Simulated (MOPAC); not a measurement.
# CH4AlFS (SMILES [CH3][Al]([F])[SH]) at PM3

What is the adiabatic ionisation energy of CH4AlFS at PM3? 

The results are computed with MOPAC 23.2.5.

11 further runs of the same task are left out: 11 set aside as unsound or not needed.

### 1 The structure to begin with

The species is CH4AlFS (8 atoms), meant as a singlet with charge 0. As SMILES, `[CH3][Al]([F])[SH]`. All atoms were displaced at random from a relaxed shape. The run starts from this shape.

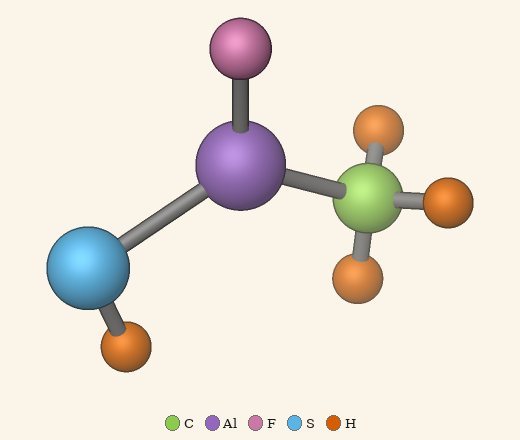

The structure, seen from a chosen angle (carbon green, aluminium purple, fluorine pink, sulfur blue, hydrogen orange).

### 2 A structure relaxation at PM3

job.mop

```
pm3 charge=0 cycles=300 gnorm=0.05 precise disp bonds singlet aux(precision=9) threads=1
CH4AlFS

C     -0.167162     1.150435    -0.020951
Al     0.696798    -0.581272    -0.056171
F      2.345212    -0.692997    -0.221104
S     -0.283675    -2.518395     0.108054
H     -1.248798     1.068243     0.054760
H      0.202329     1.738124     0.814561
H      0.065286     1.718067    -0.946690
H     -1.507685    -1.942804     0.204574
```

Started as:

```
mopac job.mop
```

job.out:

```text
MOPAC v23.2.5
PM3 CALCULATION RESULTS
[...]
 *  GNORM      - EXIT WHEN GRADIENT NORM DROPS BELOW 0.050
[...]
           Empirical Formula: C H4 Al F S  =     8 atoms
      MOLECULAR POINT GROUP   :   Cs
[...]
 CYCLE:     1 TIME:   0.008 TIME LEFT:  2.00D  GRAD.:    39.402 HEAT: -98.45950
[...]
 CYCLE:    31 TIME:   0.004 TIME LEFT:  2.00D  GRAD.:     0.048 HEAT: -100.9708
[...]
     SCF FIELD WAS ACHIEVED
[...]
                              SUM =       -100.97079 KCAL/MOL = FINAL HEAT OF FORMATION
          TOTAL ENERGY            =       -859.33084 EV
          ELECTRONIC ENERGY       =      -1947.30996 EV
          CORE-CORE REPULSION     =       1087.97913 EV
          COSMO AREA              =        124.13 SQUARE ANGSTROMS
          COSMO VOLUME            =        113.24 CUBIC ANGSTROMS
          GRADIENT NORM           =          0.04776          =       0.01689 PER ATOM
          IONIZATION POTENTIAL    =          9.964677 EV
          HOMO LUMO ENERGIES (EV) =         -9.965 -2.381
          NO. OF FILLED LEVELS    =         12
          MOLECULAR WEIGHT        =         94.0825         POINT GROUP:  Cs
[...]
                             CARTESIAN COORDINATES
   1    C       -0.150312039     1.077958305    -0.024904600
   2   Al        0.762257155    -0.566759966    -0.064194937
   3    F        2.412075162    -0.585411871    -0.230456387
   4    S       -0.395467290    -2.535952680     0.118592034
   5    H       -1.232550325     0.958321194     0.062157623
   6    H        0.180701585     1.693739976     0.819259633
   7    H        0.043931962     1.661761150    -0.931715931
   8    H       -1.537596307    -1.925149568     0.213838138
           Empirical Formula: C H4 Al F S  =     8 atoms
      MOLECULAR POINT GROUP   :   Cs
[...]
              NET ATOMIC CHARGES AND DIPOLE CONTRIBUTIONS
  ATOM NO.   TYPE          CHARGE      No. of ELECS.   s-Pop       p-Pop
    1          C          -0.386782        4.3868     1.19725     3.18953
    2         Al           0.684843        2.3152     0.58689     1.72826
    3          F          -0.273686        7.2737     1.60456     5.66912
    4          S          -0.197604        6.1976     1.90880     4.28880
    5          H           0.046526        0.9535     0.95347
    6          H           0.061795        0.9382     0.93820
    7          H           0.061779        0.9382     0.93822
    8          H           0.003130        0.9969     0.99687
 DIPOLE           X         Y         Z       TOTAL
 POINT-CHG.    -0.241     0.491     0.009     0.547
 HYBRID        -1.318     1.539     0.084     2.028
 SUM           -1.559     2.030     0.094     2.561
[...]
 * JOB ENDED NORMALLY *
[...]
```

It took 0.12 s on 1 thread of Intel Xeon Platinum 8259CL at 2.50GHz (Skylake/Cascade Lake), shared host.

Step by step:

| step | energy from the first frame kept (eV) | largest force (eV/Å) |
| --- | --- | --- |
| 0 | 0.0000 | 0.9250 |
| 2 | -0.0693 | 0.7078 |
| 4 | -0.0891 | 0.3242 |
| 6 | -0.1001 | 0.1929 |
| 8 | -0.1048 | 0.0832 |
| 10 | -0.1067 | 0.0490 |
| 12 | -0.1072 | 0.0400 |
| 14 | -0.1077 | 0.0345 |
| 16 | -0.1080 | 0.0252 |
| 18 | -0.1083 | 0.0298 |
| 20 | -0.1086 | 0.0308 |
| 22 | -0.1088 | 0.0195 |
| 24 | -0.1089 | 0.0076 |
| 26 | -0.1089 | 0.0017 |
| 28 | -0.1089 | 0.0017 |
| 30 | -0.1089 | 0.0010 |

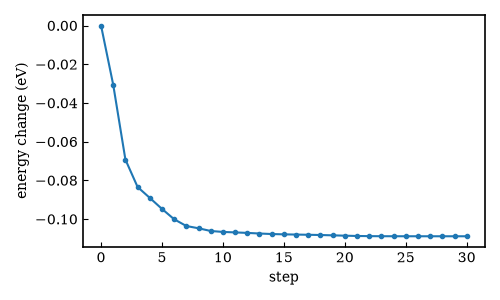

Energy along the run.

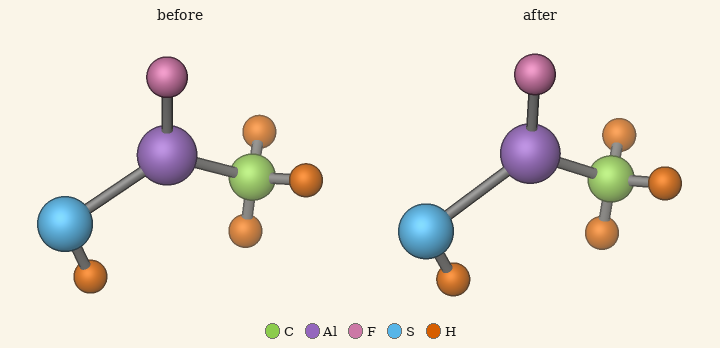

Before and after, at one scale.

After the run. Bond lengths: C1–Al2 1.881 Å, Al2–F3 1.658 Å, Al2–S4 2.292 Å, C1–H5 1.092 Å, C1–H6 1.096 Å, C1–H7 1.096 Å, S4–H8 1.299 Å. Angles: C1–Al2–F3 119.6°, C1–Al2–S4 120.3°, F3–Al2–S4 120.1°, Al2–C1–H5 112.7°, Al2–C1–H6 111.1°, Al2–C1–H7 111.3°, Al2–S4–H8 92.6°, H5–C1–H6 107.4°, H5–C1–H7 107.5°, H6–C1–H7 106.5°.

### 3 The doublet cation: a structure relaxation at PM3

mol.mop

```
PM3 GNORM=0.05 CYCLES=300 UHF DOUBLET CHARGE=1 DISP THREADS=1 AUX(PRECISION=6)
CH4AlFS

C     -0.150312 +1     1.077958 +1    -0.024905 +1
Al     0.762257 +1    -0.566760 +1    -0.064195 +1
F      2.412075 +1    -0.585412 +1    -0.230456 +1
S     -0.395467 +1    -2.535953 +1     0.118592 +1
H     -1.232550 +1     0.958321 +1     0.062158 +1
H      0.180702 +1     1.693740 +1     0.819260 +1
H      0.043932 +1     1.661761 +1    -0.931716 +1
H     -1.537596 +1    -1.925150 +1     0.213838 +1
```

Started as:

```
mopac mol.mop
```

mol.out (excerpt; [...] marks lines left out):

```text
MOPAC v23.2.5
PM3 CALCULATION RESULTS
[...]
 *  GNORM      - EXIT WHEN GRADIENT NORM DROPS BELOW 0.050
[...]
           Empirical Formula: C H4 Al F S  =     8 atoms
      MOLECULAR POINT GROUP   :   Cs
[...]
 CYCLE:     1 TIME:   0.004 TIME LEFT:  2.00D  GRAD.:    86.705 HEAT:  115.1139
[...]
 CYCLE:    88 TIME:   0.004 TIME LEFT:  2.00D  GRAD.:     0.038 HEAT:  106.8461
[...]
     SCF FIELD WAS ACHIEVED
[...]
                              SUM =        106.84610 KCAL/MOL = FINAL HEAT OF FORMATION
          TOTAL ENERGY            =       -850.31904 EV
          ELECTRONIC ENERGY       =      -1923.28034 EV
          CORE-CORE REPULSION     =       1072.96130 EV
          COSMO AREA              =        125.38 SQUARE ANGSTROMS
          COSMO VOLUME            =        114.66 CUBIC ANGSTROMS
          GRADIENT NORM           =          0.03788          =       0.01339 PER ATOM
          IONIZATION POTENTIAL    =         15.141788 EV
          ALPHA SOMO LUMO (EV)    =        -15.731 -6.747
          BETA  SOMO LUMO (EV)    =        -15.142 -8.065
          NO. OF ALPHA ELECTRONS  =         12
          NO. OF BETA  ELECTRONS  =         11
          MOLECULAR WEIGHT        =         94.0825         POINT GROUP:  C1
[...]
                             CARTESIAN COORDINATES
[...]
              NET ATOMIC CHARGES AND DIPOLE CONTRIBUTIONS
  ATOM NO.   TYPE          CHARGE      No. of ELECS.   s-Pop       p-Pop
    1          C          -0.392986        4.3930     1.19830     3.19468
    2         Al           0.938165        2.0618     0.69272     1.36911
    3          F          -0.229125        7.2291     1.60501     5.62411
    4          S           0.376631        5.6234     1.88659     3.73678
    5          H           0.070565        0.9294     0.92943
    6          H           0.098194        0.9018     0.90181
    7          H           0.100037        0.9000     0.89996
    8          H           0.038520        0.9615     0.96148
 DIPOLE           X         Y         Z       TOTAL
 POINT-CHG.    -2.558    -1.665     0.179     3.057
 HYBRID        -0.257     0.165     1.385     1.418
 SUM           -2.815    -1.500     1.564     3.552
[...]
                    (S**2)  =    0.813964
[...]
 * JOB ENDED NORMALLY *
[...]
```

Wall time 0.32 s (1 thread of Intel Xeon Platinum 8259CL at 2.50GHz (Skylake/Cascade Lake), shared host).

Step by step:

| step | energy from the first frame kept (eV) | largest force (eV/Å) |
| --- | --- | --- |
| 0 | 0.0000 | 3.0315 |
| 4 | -0.2465 | 0.6150 |
| 8 | -0.2614 | 0.1614 |
| 12 | -0.2716 | 0.0769 |
| 16 | -0.2720 | 0.0218 |
| 20 | -0.2721 | 0.0088 |
| 24 | -0.2722 | 0.0040 |
| 28 | -0.2721 | 0.0421 |
| 32 | -0.2723 | 0.0120 |
| 36 | -0.2728 | 0.0152 |
| 40 | -0.2750 | 0.3130 |
| 44 | -0.2919 | 0.1935 |
| 48 | -0.3209 | 0.1720 |
| 52 | -0.3442 | 0.1538 |
| 56 | -0.3495 | 0.0429 |
| 60 | -0.3533 | 0.2321 |
| 64 | -0.3579 | 0.0745 |
| 68 | -0.3584 | 0.0126 |
| 72 | -0.3584 | 0.0084 |
| 76 | -0.3585 | 0.0112 |
| 80 | -0.3585 | 0.0023 |
| 84 | -0.3585 | 0.0020 |
| 87 | -0.3585 | 0.0009 |

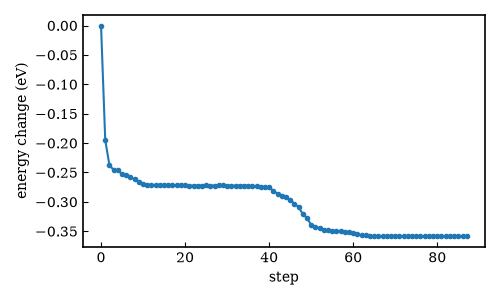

Energy along the run.

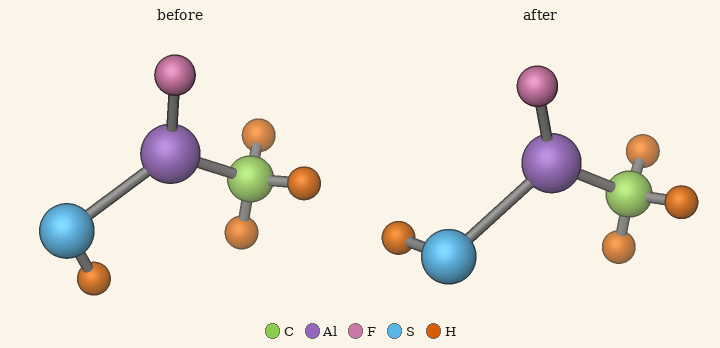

Before and after, at one scale.

After the run. Bond lengths: C1–Al2 1.828 Å, Al2–F3 1.639 Å, Al2–S4 2.473 Å, C1–H5 1.095 Å, C1–H6 1.103 Å, C1–H7 1.104 Å, S4–H8 1.297 Å. Angles: C1–Al2–F3 132.8°, C1–Al2–S4 114.4°, F3–Al2–S4 112.8°, Al2–C1–H5 114.9°, Al2–C1–H6 111.5°, Al2–C1–H7 111.0°, Al2–S4–H8 105.1°, H5–C1–H6 106.8°, H5–C1–H7 106.5°, H6–C1–H7 105.5°.

### 4 Summary of results

At PM3:

```
                                                               quantity            value
                                    run 1, PM3: total energy at the end     -31.57983 Eh
                                              run 1, PM3: dipole moment           2.56 D
                                                run 1, PM3: HOMO energy         -9.96 eV
                                                run 1, PM3: LUMO energy         -2.38 eV
                                              run 1, PM3: HOMO–LUMO gap          7.58 eV
                                          run 1, PM3: heat of formation  -101.0 kcal/mol
                                doublet cation: total energy at the end     -31.24865 Eh
                             doublet cation: HOMO energy (over α and β)        -15.14 eV
                             doublet cation: LUMO energy (over α and β)         -8.06 eV
                                      doublet cation: heat of formation   106.8 kcal/mol
                                                   doublet cation: ⟨S²⟩            0.814
adiabatic ionisation energy (to the doublet cation, no zero-point term)         9.012 eV
```

**Reading.** The adiabatic ionisation energy (to the doublet cation, no zero-point term) is 9.01 eV (870 kJ/mol). The optimisation (run 1, PM3) took 30 steps and changed the energy by -0.109 eV. The optimisation (doublet cation) took 87 steps and changed the energy by -0.359 eV.
